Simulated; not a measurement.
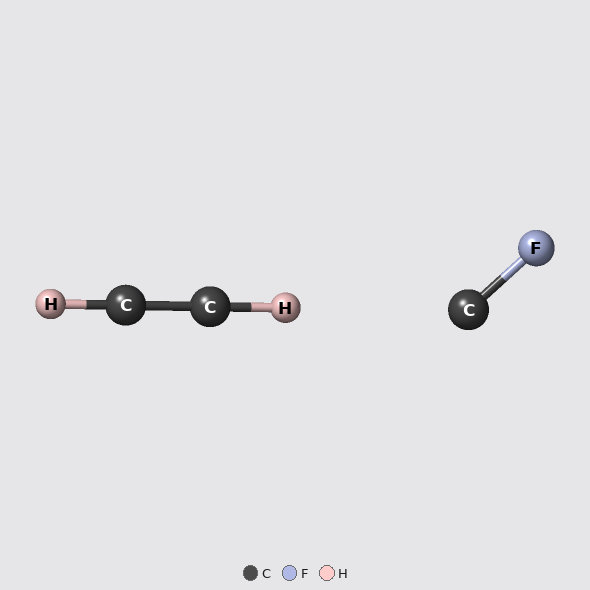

Charge 0, doublet. The geometry was computed by an optimisation with PBE0-D4/def2-TZVP. No frequency run is at hand to confirm it as a minimum. Level of theory: UHF-CCSD(T), frozen core/def2-TZVPP.

Estimate the ⟨S²⟩ of the determinant.

Answer. 0.762.

Give the T1 diagnostic at this level.

Answer. 0.017.

The CCSD(T)/def2-TZVPP run behind this (6 atoms in its input) took 94 s on 2 threads of Arm Neoverse V1. The host was shared, and the program was a development build.
